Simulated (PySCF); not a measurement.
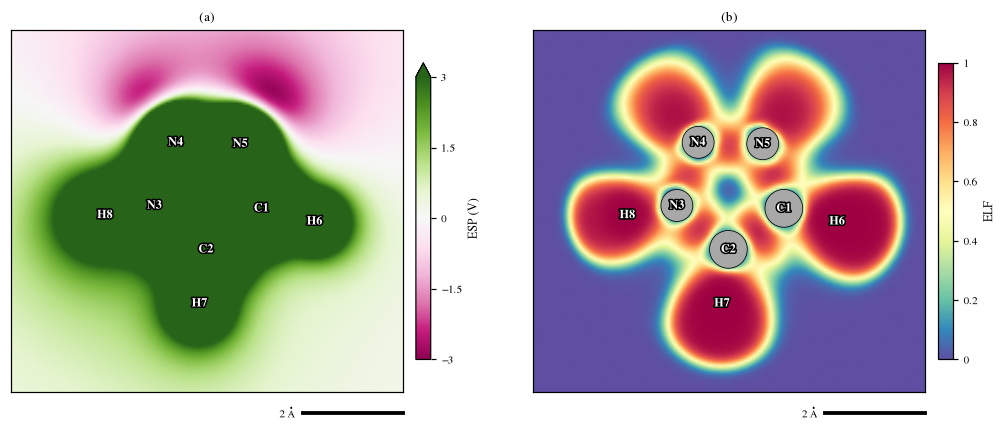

Figure. C$_{2}$H$_{3}$N$_{3}$ (SMILES c1c[nH]nn1). (a) molecular electrostatic potential; (b) ELF on the molecular plane. Grey discs cover the atomic cores in the ELF map.

Geometry: PBE0-D3(BJ)/def2-SVP.

Level of theory: PySCF, PBE0/pcSseg-1, SCF density, gas phase, non-relativistic.

```xyz
8

C    -0.8877    0.3151    0.5234
C     0.1875    0.6998   -0.2461
N     0.8351   -0.4647   -0.4701
N     0.2190   -1.4916    0.1085
N    -0.8226   -1.0273    0.7102
H    -1.6898    0.9169    0.9441
H     0.5291    1.6565   -0.6308
H     1.6839   -0.6266   -0.9990
```

> What does the map show?

- Atoms in the plane: C, N and H.
- N–N (1.29 Å): the ELF peaks at about 0.90 between the atoms, as expected for a covalent bond.
- C–N (1.35 Å): the ELF peaks at about 0.90 between the atoms (a covalent bond).
- C–C (1.38 Å): the ELF peaks at about 0.95 between the atoms: a covalent bond.
- N–H (1.01 Å): the ELF climbs to about 1 towards the hydrogen, as it does in any bond to H: an ordinary covalent bond to hydrogen.
- N–N (1.33 Å): the ELF peaks at about 0.90 between the atoms, as expected for localised, covalent bonding.
- The ELF also peaks beside N4 and N5, away from the bonds: lone-pair regions.
- Outside the dense part of the molecule the potential is most negative (−2.9 V) near N5.

Cost: the PBE0/pcSseg-1 NMR shielding run behind this (8 atoms in its input) took 6.3 s of wall time on one thread of Arm Neoverse V2, with a peak memory of 0.48 GiB. The host was shared with other jobs, which can slow a run.
